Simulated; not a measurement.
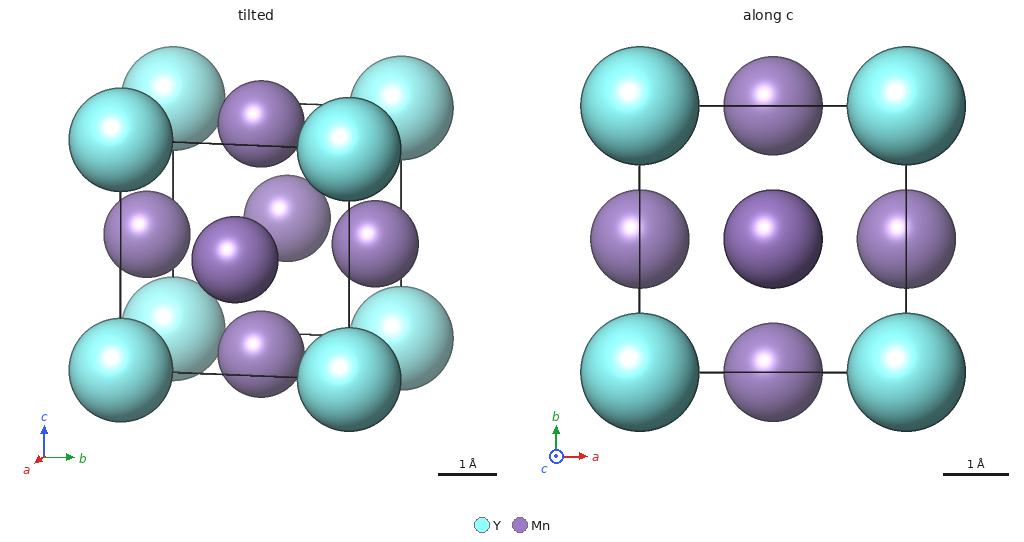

Crystal structure, spheres-only style, seen slightly off an axis and along the c axis. The wireframe shows the conventional unit cell.

YMn3, Cu₃Au (L1₂) type, space group Pm-3m (No. 221), a = 4.107 Å, b = 4.107 Å, c = 4.107 Å, α = 90.00°, β = 90.00°, γ = 90.00°. Its origin is a structure type filled with these elements by a generator (whether the compound takes this form wasn't checked). Earlier steps of the study may have refined or changed the cell and positions. A calculation with the program used it as input.

This one geometry was computed with an electronic-structure code (DFT, plane waves, PAW) at five levels of theory: PBE with spin-orbit coupling, PBE, PBEsol, r2SCAN and LDA.

Which level gives the highest pressure at this volume, and what does that say about its equilibrium volume?

Highest: r2SCAN (2.5 GPa), which points to the largest equilibrium volume. Lowest, with the smallest volume: LDA (-9.3 GPa). Levels within 0.5 GPa of each other can't be told apart.

How does the band gap change with the level of theory?

All levels give a metal.

Collect the results in a table.

| level | cutoff (eV) | k-mesh of the run's cell | gap (eV) | pressure (GPa) | absolute moment (μB/atom) |
| --- | --- | --- | --- | --- | --- |
| PBE with spin-orbit coupling | 420 | 8×8×8 | metal | 0.0 | 2.61 |
| PBE | 420 | 8×8×8 | metal | 0.0 | 2.61 |
| PBEsol | 420 | 8×8×8 | metal | -4.9 | 2.59 |
| r2SCAN | 500 | 8×8×8 | metal | 2.5 | 2.87 |
| LDA | 420 | 8×8×8 | metal | -9.3 | 2.54 |

Gaps are taken on the k-mesh, the band path or extra points of each run.

Wall-clock times with 4 atoms in the input: LDA single point, 12 s; PBEsol single point, 12 s; PBE single point, 16 s; r2SCAN single point, 47 s; PBE single point with spin-orbit coupling, 3.2 min. They ran on 2 threads of Arm Neoverse N1. Launch command: `dft run input.yaml --threads 2 --pin off --max-ram 2662MiB --backend cpu --events-out ev --progress --plain --runs-dir out`. This isn't a like-for-like benchmark. The hosts were shared, and the program was a development build.
